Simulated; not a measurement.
## Ni: single-point calculation

The run: single-point calculation of Ni (slab, 5 atoms in the cell). Method and program: DFT, PBEsol, plane waves, PAW.

The run did not end well. Figures and captions count atoms from 1; the log counts them from 0 in places.

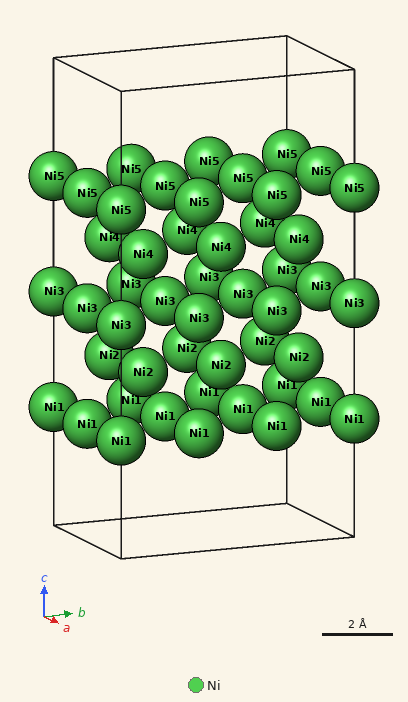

**Figure 1.** The structure as given in the input (spheres-only view of the 2 × 3 repeat of the cell, with the vacuum cut short, seen slightly off an axis; atoms are numbered from 1 in the order of the input).

**Input file**
```yaml
crystal:
  lattice:
    - [2.4496600307, 0.0, 0.0]
    - [0.0, 2.4496600307, 0.0]
    - [0.0, 0.0, 22.9287]
  atoms:
    - { symbol: Ni, position: [0.0, 0.0, 0.3509781962], spin: 1.0 }
    - { symbol: Ni, position: [0.5, 0.5, 0.4238870205], spin: 1.0 }
    - { symbol: Ni, position: [0.0, 0.0, 0.4999999194], spin: 1.0 }
    - { symbol: Ni, position: [0.5, 0.5, 0.5761129745], spin: 1.0 }
    - { symbol: Ni, position: [0.0, 0.0, 0.6490218893], spin: 1.0 }
  periodic: [true, true, false]
  symmetry: { detect: false }
magnetization:
  spin_polarized: true
kpoints:
  mp_grid: { grid: [17, 17, 1] }
scf:
  occupations: { method: fermi_dirac, width: 0.1 }
hamiltonian:
  xc: pbesol
  pseudopotentials: { kind: paw }
output:
  forces: true
  stress: true
  eigenvalues: true
```

Run as:
```bash
dft run input.yaml --threads 3 --pin off --max-ram 9216MiB --backend cpu --events-out ev --progress --plain --runs-dir out
```

**Log**
```
Warning: crystal.periodic: the lattice vector that does not repeat stood 0.000° off the slab's normal, 22.929 Å along it as the deck builds it. The run solves the slab on a vector along the normal, 37.468 Å long, with every atom where it was (on the deck's vector they left 16.09 Å outside them, and the widest stretch free of ions among them is 1.75 Å). A fractional position that the run reports is one of the run's cell, which starts as this one, and not of the deck's: it goes into a deck with that cell's vectors. The slab on that cell runs as it stands in a deck that lists each atom with its symbol and moment, types crystal.periodic and leaves out crystal.checkpoint, crystal.saddle_side, crystal.structure_sha256, crystal.space_group, crystal.setting, crystal.reduce_to_primitive, crystal.supercell, crystal.defects and each atom's wyckoff. Where those keys changed the vectors of the plane, lay the indices of each lattice_plane and lattice_line anew on these rows. Along the normal they count this vector already. An outside_sphere can name other atoms there (type this run's as sites). In the order of the run's atom list the slab is: crystal.lattice: [[2.4496600307, 0.0, 0.0], [0.0, 2.4496600307, 0.0], [0.0, 0.0, 37.46750885196394]]; position: [0.0, 0.0, 0.21478539710251146]; position: [0.5, 0.5, 0.2594028432832117]; position: [0.0, 0.0, 0.3059810620781598]; position: [0.5, 0.5, 0.35255937646160707]; position: [0.0, 0.0, 0.39717687802488844];
crystal.periodic: the lattice vector that does not repeat stood 0.000° off the slab's normal, 22.929 Å along it as the deck builds it. The run solves the slab on a vector along the normal, 37.468 Å long, with every atom where it was (on the deck's vector they left 16.09 Å outside them, and the widest stretch free of ions among them is 1.75 Å). A fractional position that the run reports is one of the run's cell, which starts as this one, and not of the deck's: it goes into a deck with that cell's vectors. The slab on that cell runs as it stands in a deck that lists each atom with its symbol and moment, types crystal.periodic and leaves out crystal.checkpoint, crystal.saddle_side, crystal.structure_sha256, crystal.space_group, crystal.setting, crystal.reduce_to_primitive, crystal.supercell, crystal.defects and each atom's wyckoff. Where those keys changed the vectors of the plane, lay the indices of each lattice_plane and lattice_line anew on these rows. Along the normal they count this vector already. An outside_sphere can name other atoms there (type this run's as sites). In the order of the run's atom list the slab is: crystal.lattice: [[2.4496600307, 0.0, 0.0], [0.0, 2.4496600307, 0.0], [0.0, 0.0, 37.46750885196394]]; position: [0.0, 0.0, 0.21478539710251146]; position: [0.5, 0.5, 0.2594028432832117]; position: [0.0, 0.0, 0.3059810620781598]; position: [0.5, 0.5, 0.35255937646160707]; position: [0.0, 0.0, 0.39717687802488844];
Engine: dft, aarch64-unknown-linux-gnu
Pseudopotentials: kind: paw
Pseudopotential: Ni, paw, valence charge 18, recommended cutoff 420 eV (normal), Ni.paw
Functional definition: PBEsol
  exchange = pbesol_x
  correlation = pbesol_c
Crystal: 5 atoms, lattice volume = 224.836 Å³
Basis set: ecut = 420 eV, 4269 PW (Γ), exchange–correlation on 36×36×512 points (8 copies of the dense FFT grid, shifted against one another)
Bands: 57, of which v1, the nominal top of the filled ones, is band 45 counted from 1 (44 counted from 0)
Symmetry: 1 space group operations
k-points: 145 of 289 (time reversal used)
Non-local potential: Ni, projectors of the file, l = 0: 3, l = 1: 2, l = 2: 3, l = 3: 1
PAW form: soft (Blöchl's): semilocal exchange-correlation on the pseudo side does not see the compensation charge
PAW frozen core: Ni, regenerated for the run's functional, and the local potential with it (the file was generated under x = pbe(κ = 0.804, μ = 0.2195149727645171), c = pbe(β = 0.06672455060314922))
PAW one-centre angular grid: Ni, 590 points (default); XC on 64 Gauss nodes
Initial density: superposition of atomic densities (neutral atoms: chi_scale 0, normalization atom)
Starting moments: Σ|m| = 5 μB on 5 of 5 sites
Initial wavefunctions: pseudopotential atomic-orbital guess
Functional: x = pbesol(κ = 0.804, μ = 0.12345679012345678), c = pbesol(β = 0.046)
SCF iter   1: F=—  HF=-29018.876256 eV  |F-HF|=—  |Δ(HF+E_count)|=         —  Δρ=2.24e-2 (↑2.15e-2 ↓2.24e-2)  dr2=5.89e0  dr2_m=1.27e-1  M=4.321 μB ∫|m|=4.533 μB  β_m=0.30  ethr=3.10e-3  ⟨swp⟩=19.5  Hψ=131409  notcnv=0  defer=331
Mixer restart at iter 1: flushing history
preconditioner: auto → LDOS  [metal: Δε(μ)=0.014 eV  Ē_g=7.888 eV  σ=0.100 eV  W_gap=0.04  n_scr=26 (ndim 8)  ℏωp=17.5 eV  f_vac=0.721  D(μ)=8.28/eV (n_scr^D=42)]
spin=Collinear: LDOS preconditioning applied to the charge; magnetization (m = ρ↑ − ρ↓) channel mixes plain (no charge-response kernel on spin).
SCF iter   2: F=—  HF=-29018.526858 eV  |F-HF|=—  |Δ(HF+E_count)|=   3.49e-1  Δρ=1.51e-2 (↑8.80e-3 ↓1.51e-2)  dr2=9.17e-1  dr2_m=6.43e-2  M=4.000 μB ∫|m|=4.263 μB  β_m=0.29  ethr=3.10e-3  ⟨swp⟩=3.4  Hψ=34233  notcnv=0  defer=913
SCF iter   3: F=—  HF=-29020.170165 eV  |F-HF|=—  |Δ(HF+E_count)|=    1.64e0  Δρ=8.93e-3 (↑4.01e-3 ↓8.93e-3)  dr2=2.31e-1  dr2_m=4.06e-2  M=3.917 μB ∫|m|=4.213 μB  β_m=0.48  ethr=1.02e-3  ⟨swp⟩=3.1  Hψ=31791  notcnv=0  defer=845
SCF iter   4: F=—  HF=-29022.344538 eV  |F-HF|=—  |Δ(HF+E_count)|=    2.17e0  Δρ=8.95e-3 (↑2.56e-3 ↓8.95e-3)  dr2=1.10e-1  dr2_m=5.24e-2  M=3.604 μB ∫|m|=3.972 μB  β_m=0.74  ethr=2.56e-4  ⟨swp⟩=4.0  Hψ=35521  notcnv=0  defer=845
SCF iter   5: F=—  HF=-29023.022385 eV  |F-HF|=—  |Δ(HF+E_count)|=   6.78e-1  Δρ=7.31e-3 (↑2.14e-3 ↓7.31e-3)  dr2=1.27e-1  dr2_m=1.65e-2  M=3.320 μB ∫|m|=3.729 μB  β_m=0.84  ethr=1.22e-4  ⟨swp⟩=3.7  Hψ=36214  notcnv=0  defer=904
SCF iter   6: F=—  HF=-29022.979908 eV  |F-HF|=—  |Δ(HF+E_count)|=   4.25e-2  Δρ=4.29e-3 (↑2.78e-3 ↓4.29e-3)  dr2=6.26e-2  dr2_m=3.95e-3  M=3.246 μB ∫|m|=3.658 μB  β_m=0.70  ethr=1.22e-4  ⟨swp⟩=2.9  Hψ=35580  notcnv=0  defer=1012
SCF iter   7: F=—  HF=-29023.005273 eV  |F-HF|=—  |Δ(HF+E_count)|=   2.54e-2  Δρ=1.59e-3 (↑4.94e-4 ↓1.59e-3)  dr2=5.63e-3  dr2_m=9.87e-4  M=3.299 μB ∫|m|=3.701 μB  β_m=0.60  ethr=6.95e-5  ⟨swp⟩=2.8  Hψ=33147  notcnv=0  defer=1012
SCF iter   8: F=—  HF=-29023.004119 eV  |F-HF|=—  |Δ(HF+E_count)|=   1.15e-3  Δρ=5.41e-4 (↑4.22e-4 ↓5.41e-4)  dr2=7.36e-4  dr2_m=1.35e-4  M=3.304 μB ∫|m|=3.707 μB  β_m=0.80  ethr=6.25e-6  ⟨swp⟩=3.2  Hψ=34537  notcnv=0  defer=1012
SCF iter   9: F=—  HF=-29023.004565 eV  |F-HF|=—  |Δ(HF+E_count)|=   4.46e-4  Δρ=1.49e-4 (↑1.09e-4 ↓1.49e-4)  dr2=7.14e-5  dr2_m=1.42e-5  M=3.308 μB ∫|m|=3.708 μB  β_m=0.71  ethr=8.18e-7  ⟨swp⟩=3.0  Hψ=35191  notcnv=0  defer=1012
SCF iter  10: F=—  HF=-29023.004556 eV  |F-HF|=—  |Δ(HF+E_count)|=   9.44e-6  Δρ=1.02e-4 (↑6.18e-5 ↓1.02e-4)  dr2=2.48e-5  dr2_m=6.11e-6  M=3.311 μB ∫|m|=3.710 μB  β_m=0.67  ethr=7.93e-8  ⟨swp⟩=3.5  Hψ=37982  notcnv=0  defer=1012
SCF iter  11: F=—  HF=-29023.004559 eV  |F-HF|=—  |Δ(HF+E_count)|=   2.69e-6  Δρ=5.15e-5 (↑3.35e-5 ↓5.15e-5)  dr2=8.82e-6  dr2_m=1.55e-6  M=3.310 μB ∫|m|=3.709 μB  β_m=0.61  ethr=2.75e-8  ⟨swp⟩=2.8  Hψ=30099  notcnv=0  defer=1012
SCF iter  12: F=—  HF=-29023.004557 eV  |F-HF|=—  |Δ(HF+E_count)|=   1.12e-6  Δρ=1.96e-5 (↑4.55e-6 ↓1.96e-5)  dr2=9.33e-7  dr2_m=1.63e-7  M=3.310 μB ∫|m|=3.709 μB  β_m=0.67  ethr=9.80e-9  ⟨swp⟩=2.7  Hψ=27629  notcnv=0  defer=1012
SCF iter  13: F=—  HF=-29023.004558 eV  |F-HF|=—  |Δ(HF+E_count)|=   2.06e-7  Δρ=4.12e-6 (↑1.56e-6 ↓4.12e-6)  dr2=5.97e-8  dr2_m=7.82e-9  M=3.309 μB ∫|m|=3.709 μB  β_m=0.75  ethr=1.04e-9  ⟨swp⟩=3.0  Hψ=33214  notcnv=0  defer=1012
SCF iter  14: F=—  HF=-29023.004558 eV  |F-HF|=—  |Δ(HF+E_count)|=   2.07e-7  Δρ=4.25e-6 (↑1.45e-6 ↓4.25e-6)  dr2=1.56e-7  dr2_m=8.57e-9  M=3.309 μB ∫|m|=3.709 μB  β_m=0.69  ethr=6.63e-11  ⟨swp⟩=3.2  Hψ=36829  notcnv=0  defer=1012
iter 15 met the thresholds in force, and the SCF goes on: an eigenvalue changes by 3.55 meV, over its tolerance of 0.50 meV (output.eigenvalues, Limitations)
SCF iter  15: F=-29023.004558 eV  HF=-29023.004558 eV  |F-HF|=1.46e-8  |Δ(HF+E_count)|=   2.82e-8  Δρ=1.68e-6 (↑2.23e-7 ↓1.68e-6)  dr2=2.18e-8  dr2_m=1.40e-9  M=3.309 μB ∫|m|=3.709 μB  β_m=0.84  ethr=6.63e-11  ⟨swp⟩=18.9  Hψ=101811  notcnv=0
iter 16 met the thresholds in force, and the SCF goes on: an eigenvalue changes by 3.37 meV, over its tolerance of 0.50 meV (output.eigenvalues, Limitations)
SCF iter  16: F=-29023.004558 eV  HF=-29023.004558 eV  |F-HF|=9.81e-9  |Δ(HF+E_count)|=   4.47e-9  Δρ=1.49e-6 (↑6.04e-7 ↓1.49e-6)  dr2=1.29e-8  dr2_m=6.11e-10  M=3.310 μB ∫|m|=3.709 μB  β_m=1.00  ethr=2.43e-11  ⟨swp⟩=6.4  Hψ=58628  notcnv=0
Mixer restart at iter 16: flushing history
SCF iter  17: F=-29023.004557 eV  HF=-29023.004558 eV  |F-HF|=8.85e-7  |Δ(HF+E_count)|=   2.53e-8  Δρ=3.40e-6 (↑2.17e-6 ↓3.40e-6)  dr2=9.01e-7  dr2_m=6.43e-9  M=3.310 μB ∫|m|=3.709 μB  β_m=1.00  ethr=1.43e-11  ⟨swp⟩=2.1  Hψ=29153  notcnv=0  κ⁻¹=1.0e0(r=1)
```

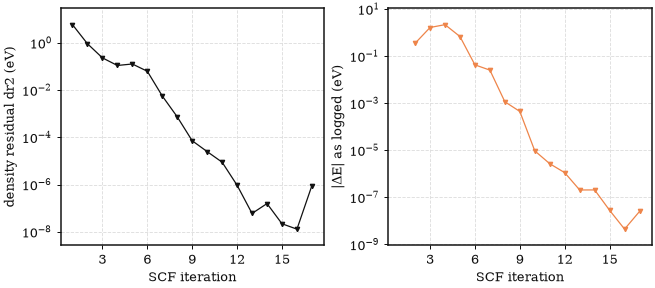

**Figure 2.** Convergence of the self-consistent field: density residual dr2 and size of the energy change against the SCF iteration. The run ended after 17 iterations.

```
Error: SIGTERM received: cancelled by the caller after 17 completed SCF iterations
```

**What the run reported**

| quantity | value |
| --- | --- |
| outcome | stopped at the time limit |
| hardware | 3 threads of Arm Neoverse V2, 128 GiB of memory available, shared host |
| wall time | 5.6 min (CPU time 13 min) |
| peak memory | 2.3 GiB |

**Diagnosis**

Settings chosen away from the usual ones: crystal.symmetry = {"detect": false}. The run was cut off by its time limit, so the output is incomplete. Notes on the run: cancelled by the caller after 17 completed SCF iterations.
